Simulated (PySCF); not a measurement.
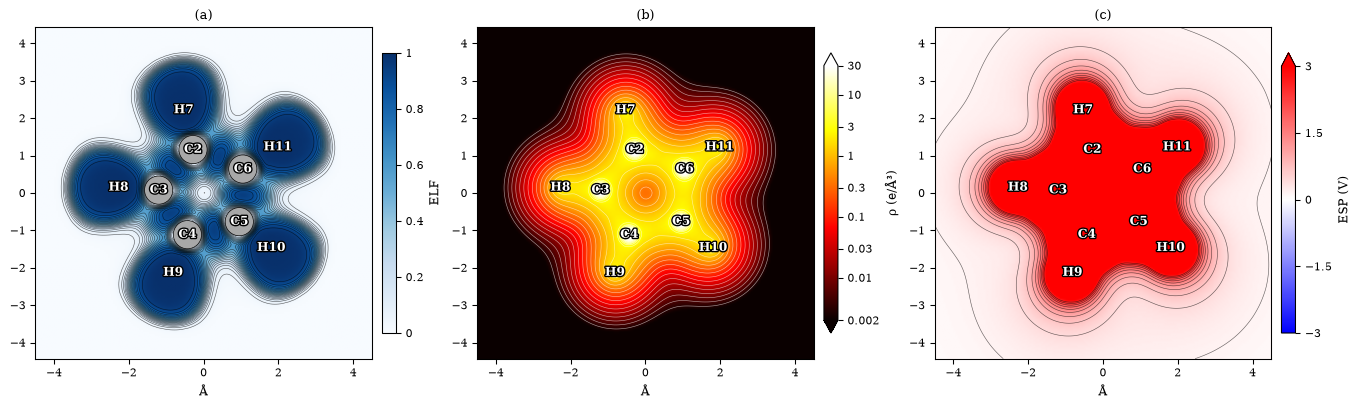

The picture shows: C9H13Co (CoCp(C2H4)2). (a) electron localisation function; (b) total electron density; (c) electrostatic potential on the plane of atoms C2, C6 and C5. Grey discs cover the atomic cores in the ELF map.

Geometry: PBE0-D3(BJ)/def2-SVP.

Method: PySCF, B3LYP/def2-SVPD, SCF density, gas phase.

```xyz
23

Co   -0.0054    0.0075   -0.0488
C    -1.1949    0.2663    1.6193
C    -0.1344    1.2112    1.6557
C     1.0760    0.4701    1.6600
C     0.7613   -0.9243    1.6799
C    -0.6428   -1.0509    1.6586
H    -2.2579    0.5009    1.5745
H    -0.2320    2.2949    1.6507
H     2.0809    0.8896    1.6585
H     1.4795   -1.7422    1.6900
H    -1.2059   -1.9823    1.6466
C     1.4044    0.7454   -1.2702
C     1.4539   -0.6570   -1.2516
H     0.9983    1.2701   -2.1381
H     2.1296    1.3327   -0.7000
H     2.2197   -1.1721   -0.6642
H     1.0892   -1.2339   -2.1050
C    -1.3978   -0.7376   -1.2829
C    -1.4213    0.6652   -1.3062
H    -0.9873   -1.2987   -2.1260
H    -2.1443   -1.2900   -0.7041
H    -2.1855    1.2164   -0.7506
H    -1.0261    1.2083   -2.1679
```

Interpret the plot.

- The section cuts through C and H sites.
- C–C (1.42 Å): ρ at the midpoint is about 2 e/Å³; the ELF peaks at about 0.95 between the atoms: localised, covalent bonding.
- C–H (1.09 Å): the density is about 2 e/Å³ at the midpoint; the ELF climbs to about 1 towards the hydrogen, as it does in any bond to H (an ordinary covalent bond to hydrogen).
- The potential has no marked negative region in this plane.

The TDDFT B3LYP/def2-SVPD run behind this (23 atoms in its input) needed 2.1 min on 2 threads of Intel Xeon Platinum 8488C, with a peak memory of 2 GiB. The host was shared with other jobs.
